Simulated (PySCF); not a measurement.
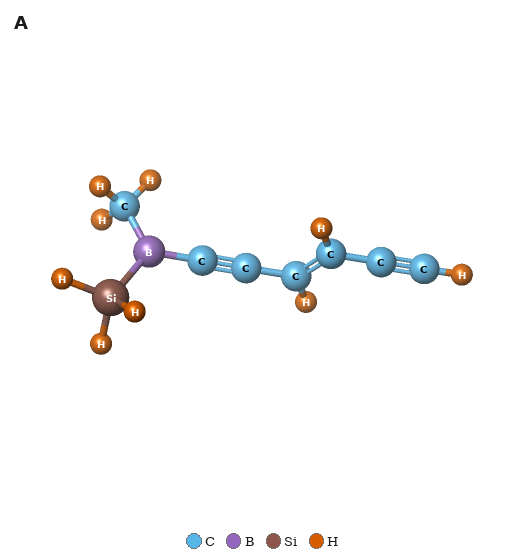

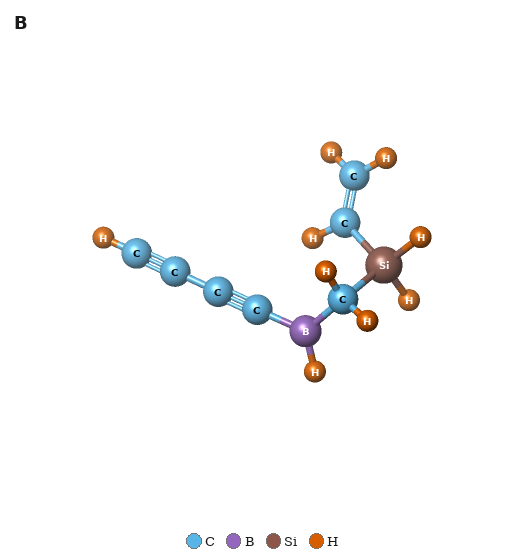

2 stationary structures of one formula. Geometries: GFN2-xTB. Electronic energies: PBE0/pcSseg-1 (PySCF 2.14.0), without zero-point energy. No frequency run is at hand to confirm each as a minimum. Each is one conformer, not always the lowest.

How are they related?

Answer. They are constitutional isomers of C7H9BSi: A `C#C/C=C/C#CB(C)[SiH3]`, B `C#CC#CBC[SiH2]C=C`.

Which is lowest in energy, and by how much?

Answer. B is lowest; A lies 6.5 kcal/mol above it.

The geometry is semi-empirical. Around B, Si such bond lengths and angles can be off by a tenth of an ångström or more and by several degrees, and values that hang on the shape move with them.

Time and hardware: of two timed runs behind this (PBE0/pcSseg-1 NMR shielding; inputs of 18 atoms), the shorter took 2.4 min of wall time and the longer 2.6 min, on one thread of Intel Xeon at 2.5 GHz. The hosts were shared with other jobs, which can slow a run.
